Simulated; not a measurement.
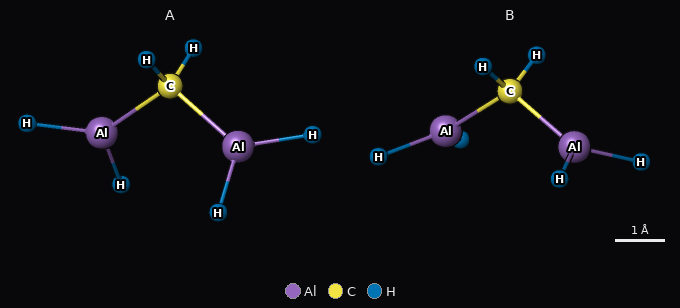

Two geometries of CH6Al2, drawn at one scale. One is the start of a relaxation, the other its converged end. Style: ball-and-stick. Shown at a tilt.

These are results of RKS PBE0-D4/def2-TZVP, not measurements. (force threshold 0.005 eV/Å; at most 200 steps)

Which one is relaxed?

Answer. Structure B is the relaxed one. The largest move after the best rigid fit is that of an H atom, 1.12 Å. By element the largest moves are H 1.12 Å, Al 0.16 Å, C 0.11 Å. Near-neighbour distances that change, for instance: Al–C 1.987 → 1.936 Å, Al–H 1.551 → 1.589 Å, C–H 1.108 → 1.097 Å. Bond angles that change, for instance: Al–C–Al 112.0° → 118.4°, H–Al–H 114.3° → 119.8°, C–Al–H 125.1° → 120.1°. Among other motions, groups turn about Al–C by about 45°, Al–C by about 45°. Over 16 accepted moves (17 points after the start) the energy falls by 0.170 eV. The largest force component goes from 0.72 to 0.0022 eV/Å. The line search rejected the trial step at point 12 of the run, counted from 0.

Run time: the PBE0-D4/def2-TZVP relaxation behind this (9 atoms in its input) took 49 s (wall time) on 2 threads of Arm Neoverse V2. Command: `dft run in.yaml --threads 2 --pin off --events-out ev --progress --plain --max-ram 4352MiB`. The host was shared, so the time is rough. The program was a development build.
